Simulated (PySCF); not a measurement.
## Electronic structure of C4H2F4 (SMILES FC1=C[C@H]1C(F)(F)F) in real space

```xyz
10

F    -1.2304    0.4739    2.2022
C    -0.9713   -0.0737    1.0489
C    -1.3436   -0.6066   -0.0697
C     0.1570   -0.5190    0.1856
C     0.9733    0.5067   -0.5677
F     1.4235    0.0296   -1.7404
F     0.2733    1.6146   -0.8462
F     2.0594    0.8942    0.1199
H    -2.0754   -0.9117   -0.7736
H     0.7431   -1.4032    0.4186
```

Geometry: GFN2-xTB.

These are results of CAM-B3LYP/def2-SVPD, SCF density, gas phase in PySCF, not measurements.

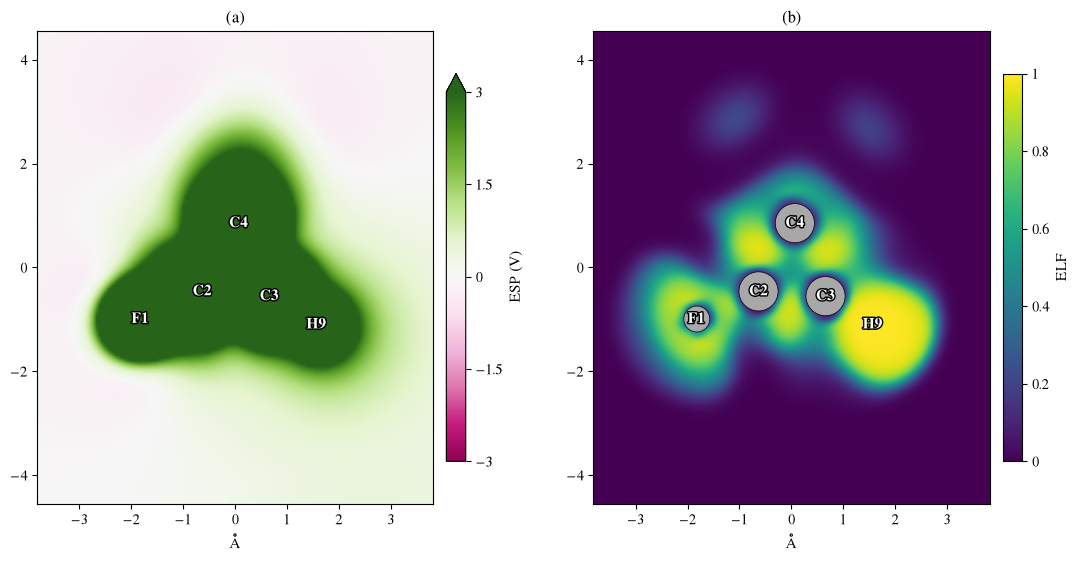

Figure 1. (a) molecular electrostatic potential; (b) ELF on the plane of atoms C3, C2 and C4. Grey discs cover the atomic cores in the ELF map.

Question: What does the map show?

Answer: Atoms in the plane: F, C and H. C–C (1.29 Å): the ELF peaks at about 0.80 between the atoms; a multiple bond. C–F (1.30 Å): the ELF peaks at about 0.85 between the atoms, as expected for a shared but strongly polarised pair. C–H (1.06 Å): the ELF climbs to about 1 towards the hydrogen, as it does in any bond to H; a covalent bond by its length. C–C (1.49 Å): the ELF peaks at about 0.80 between the atoms: a covalent bond. The ELF also peaks beside F1, away from the bonds: lone-pair regions. In this plane, outside the dense part of the molecule, the potential is most negative (−0.3 V) near F8, which lies off the plane.

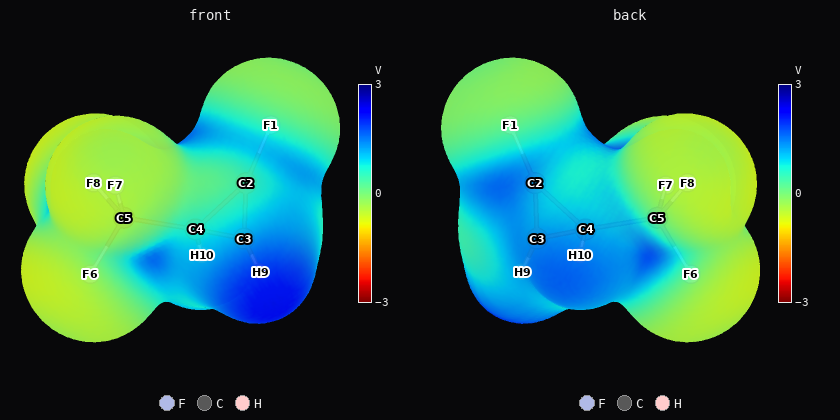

Figure 2. The electrostatic potential painted on the density surface at 0.004 e/bohr³, seen from the front and from behind; red is negative and blue positive.

Question: Which sites attract a positive test charge, and which a negative one?

Answer: A positive charge is drawn to the negative regions and a negative charge to the positive ones. The most negative region (about −0.7 V) lies over F6, F7 and F8, the most positive (about +2.3 V) over H9.

Question: How polar is the molecule by this calculation?

Answer: Its dipole moment is 2.67 D.

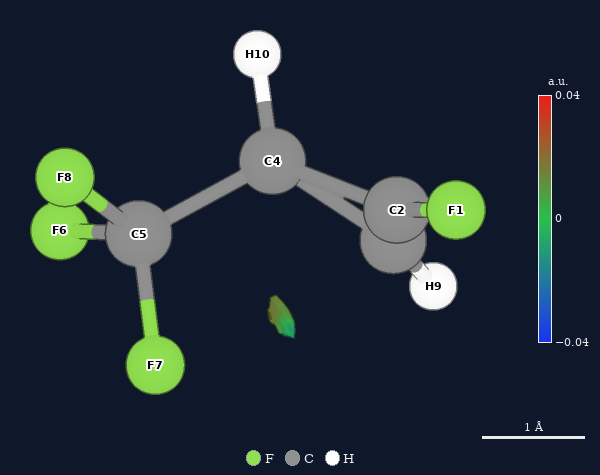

Figure 3. Non-covalent interaction (NCI) plot: the surface where the reduced density gradient is 0.5, for densities under 0.05 a.u., coloured by sign(λ₂)ρ; seen from one side.

Question: Which non-covalent interactions does the plot reveal?

Answer: Between F7 and C5 on one side and C3 and C2 on the other: a weak contact (green).

The TDDFT CAM-B3LYP/def2-SVPD run behind this (10 atoms in its input) took 37 s of wall time on one thread of Arm Neoverse V2, with a peak memory of 0.8 GiB. The host was shared with other jobs.
